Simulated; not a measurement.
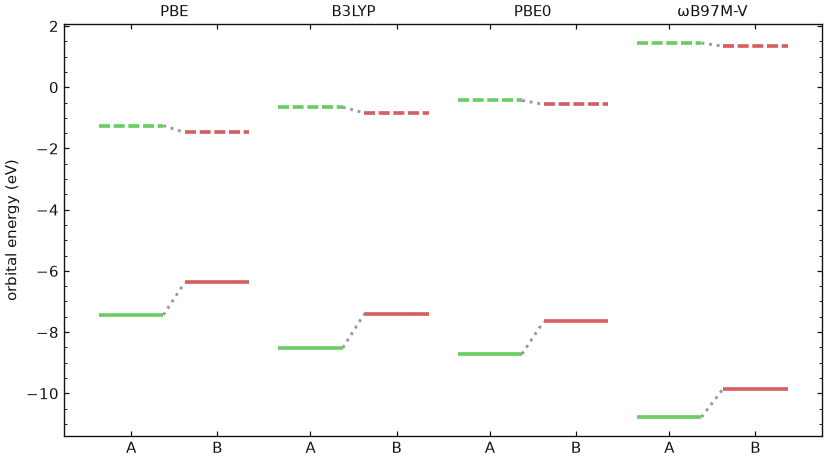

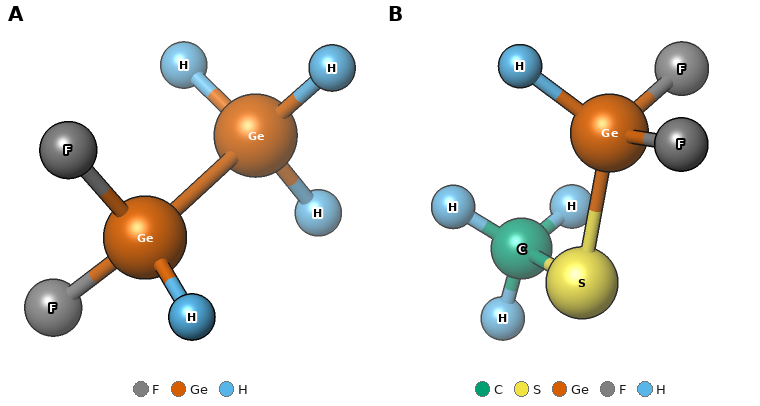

One change: A, Ge₂H₄F₂ (SMILES [F][GeH]([F])[GeH3]), becomes B, CH₄F₂GeS (SMILES C[S][GeH]([F])[F]). GeH₃ on Ge is replaced by CH₃S (bound through S). HOMO (solid) and LUMO (dashed) computed in def2-TZVPP at PBE0-D4/def2-TZVP geometries, both minima by their frequencies, gas phase. Empty levels above zero depend strongly on the basis.

Question: What does the change do to HOMO and LUMO?

Answer: PBE: the HOMO rises by 1.06 eV, the LUMO falls by 0.22 eV, and the separation goes from 6.18 to 4.90 eV. B3LYP: the HOMO rises by 1.10 eV, the LUMO falls by 0.18 eV, and the separation goes from 7.86 to 6.57 eV. PBE0: the HOMO rises by 1.07 eV, the LUMO falls by 0.13 eV, and the separation goes from 8.28 to 7.09 eV. ωB97M-V: the HOMO rises by 0.92 eV, the LUMO falls by 0.10 eV, and the separation goes from 12.22 to 11.20 eV.

Question: Do the functionals agree on the effect?

Answer: They agree on the direction for both levels; the HOMO shift lies between 0.92 and 1.10 eV and the LUMO shift between −0.22 and −0.10 eV, while the separations themselves differ by up to 6.3 eV between functionals.

Note: one conformer of each flexible molecule.
